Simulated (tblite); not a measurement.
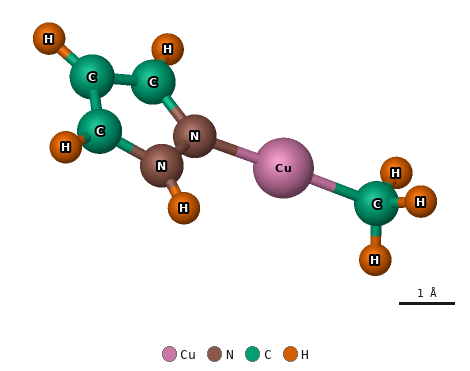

The structure (ball-and-stick view, seen at a tilt). Sticks mark near contacts.

**Dissociation calculation of C$_{4}$H$_{7}$CuN$_{2}$**

The run: dissociation calculation of C$_{4}$H$_{7}$CuN$_{2}$ (Cu(pzH)Me), SMILES [CH3][Cu]<-[n]1ccc[nH]1. Method and program: IPEA1-xTB, U-SCC (tblite 0.8.0).

The geometry comes from this level: GFN2-xTB.

### The input (run.py)
```python
import json
import numpy as np
from tblite.interface import Calculator
from tblite.interface import symbols_to_numbers

symbols = list(map(str, np.loadtxt("geom.xyz", skiprows=2, usecols=0, dtype=str, ndmin=1)))
numbers = np.array(symbols_to_numbers(symbols))
positions = np.loadtxt("geom.xyz", skiprows=2, usecols=(1, 2, 3), ndmin=2) / 0.52917721

def run(atoms, charge, uhf):
    tb = Calculator("IPEA1-xTB", numbers[atoms], positions[atoms], charge=charge, uhf=uhf)
    tb.set("verbosity", 0)
    tb.add("spin-polarization", 1.0)
    return tb.singlepoint()

sp = run(list(range(len(numbers))), 0, 0)
a, b = [0, 1, 2, 3, 4, 5, 6, 8, 9, 10, 11, 12, 13], [7]  # atoms on either side of the bond
channels = [[0, 1, 0, 1], [1, 0, -1, 0]]  # charge and unpaired electrons of a, then of b
print(f"whole molecule: E = {sp.get('energy'):.8f} Eh")
print("fragment a:", " ".join(symbols[i] for i in a), "  fragment b:", " ".join(symbols[i] for i in b))
de = []
for qa, na, qb, nb in channels:
    ea, eb = run(a, qa, na).get("energy"), run(b, qb, nb).get("energy")
    de.append(float(ea + eb - sp.get("energy")))
    print(f"a({qa:+d}, {na}) + b({qb:+d}, {nb}): E(a) = {ea:.6f}, E(b) = {eb:.6f} Eh, snapping energy {de[-1] * 2625.4996:.3f} kJ/mol")
out = {k: np.asarray(sp.get(k)).tolist() for k in ("energy", "gradient", "charges", "dipole", "orbital-energies", "orbital-occupations")}
out.update(symbols=symbols, positions=(positions * 0.529177210903).tolist(), snap=de)
json.dump(out, open("results.json", "w"))
```

### File geom.xyz
```
14

Cu     0.034410     0.079230    -1.444580
N      0.020880     0.051040     0.438340
C      0.514000     0.944740     1.288860
C      0.295900     0.527630     2.604010
C     -0.362500    -0.675160     2.498610
N     -0.508530    -0.927160     1.184430
H      0.999140     1.834590     0.939650
H      0.581800     1.039310     3.498750
H     -0.724770    -1.347530     3.248610
H     -0.946120    -1.724790     0.748170
C      0.024330     0.052620    -3.419210
H     -0.977670     0.032790    -3.860270
H      0.538010    -0.810860    -3.854580
H      0.511110     0.923560    -3.870780
```

Hardware: 1 thread of Intel Xeon @ 2.50GHz (Skylake/Cascade Lake), 189 GiB of memory available, shared host.

Launched with:
```bash
python run.py
```

### The program's output
```
whole molecule: E = -25.68984246 Eh
fragment a: Cu N C C C N H H H C H H H   fragment b: H
a(+0, 1) + b(+0, 1): E(a) = -24.984753, E(b) = -0.422487 Eh, snapping energy 741.973 kJ/mol
a(+1, 0) + b(-1, 0): E(a) = -24.524636, E(b) = -0.620929 Eh, snapping energy 1429.001 kJ/mol
```

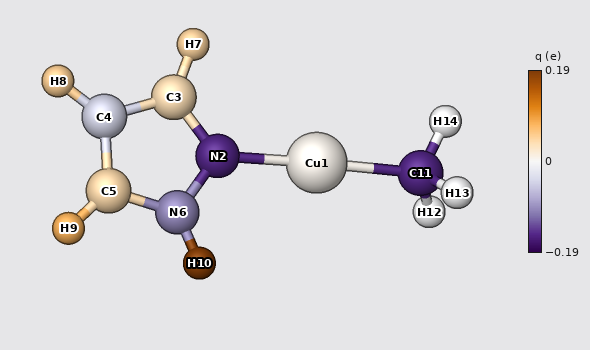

Mulliken charges, as the colour of each atom (ball-and-stick view, seen at a tilt; atoms are numbered from 1 in the order of the input). By element: Cu +0.01, N −0.15 to −0.10, C −0.15 to +0.04 and H 0.00 to +0.18 e.

### Key numbers

```json
{"quantity": "outcome", "value": "converged"}
{"quantity": "total energy", "value": "−25.689842 hartree"}
{"quantity": "basis functions", "value": "53"}
{"quantity": "largest force", "value": "0.882 eV/Å"}
{"quantity": "HOMO", "value": "−10.00 eV"}
{"quantity": "LUMO", "value": "−6.30 eV"}
{"quantity": "dipole moment", "value": "7.66 D"}
{"quantity": "wall time", "value": "1.7 s"}
{"quantity": "peak memory", "value": "0.069 GiB"}
```
